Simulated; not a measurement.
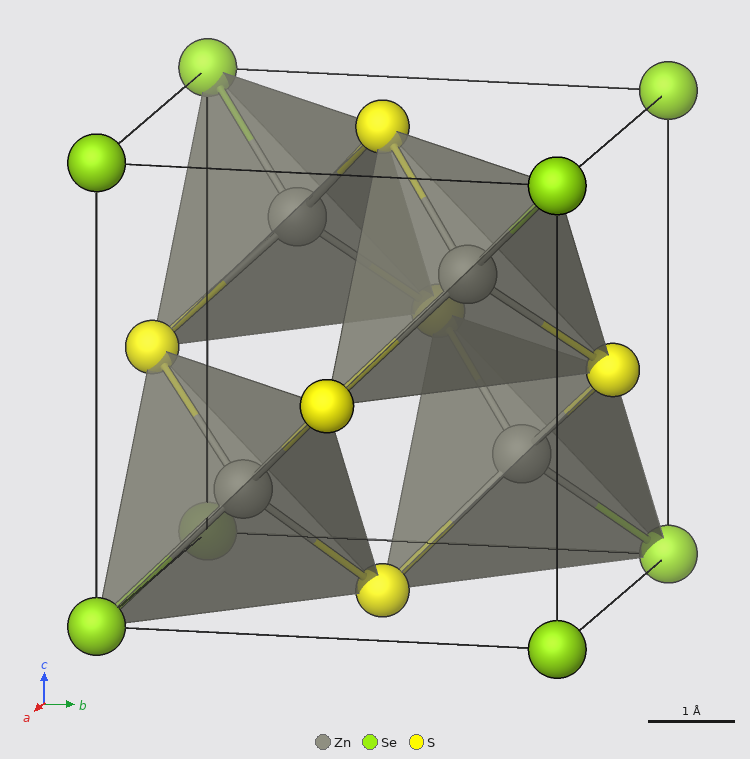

A polyhedral picture of a crystal structure, seen slightly off an axis. Thin lines show the conventional unit cell, with boundary atoms drawn in all their periodic places.

Zn4SeS3, space group P-43m (No. 215), a = 5.516 Å, b = 5.516 Å, c = 5.516 Å, α = 90.00°, β = 90.00°, γ = 90.00°. Origin of the cell: a structure type filled with these elements by a generator (whether the compound takes this form wasn't checked). Earlier steps of the study, as a rule a relaxation of our own, may have changed the cell and positions, so they can lie some per cent off the listed ones. A calculation with the program used it as input.

This one geometry was computed with an electronic-structure code (DFT, plane waves, PAW) at three levels of theory: r2SCAN, PBE and LDA.

Which level gives the highest pressure at this volume, and what does that say about its equilibrium volume?

Answer. Highest: PBE (0.0 GPa), which points to the largest equilibrium volume. Lowest, with the smallest volume: LDA (-5.7 GPa). Levels within 0.5 GPa of each other can't be told apart.

How does the band gap change with the level of theory?

Answer. LDA: a gap of 1.48 eV, direct; PBE: a gap of 1.73 eV, direct; r2SCAN: a gap of 2.27 eV, direct.

Collect the results in a table.

Answer.
| level | cutoff (eV) | k-mesh of the run's cell | gap (eV) | pressure (GPa) |
| --- | --- | --- | --- | --- |
| r2SCAN | 500 | 6×6×6 | 2.27 | -2.2 |
| PBE | 420 | 6×6×6 | 1.73 | 0.0 |
| LDA | 420 | 6×6×6 | 1.48 | -5.7 |

Gaps are taken on the k-mesh, the band path or extra points of each run.

Wall times with 8 atoms in the input: PBE single point, 47 s; LDA single point, 51 s; r2SCAN single point, 75 s. They ran on 4 threads of Arm Neoverse V2. Launch command: `dft run input.yaml --threads 4 --pin off --max-ram 8192MiB --backend cpu --events-out ev --progress --plain --runs-dir out`. Each time covers all that its run computed. The hosts were shared with other jobs. The program was a development build.
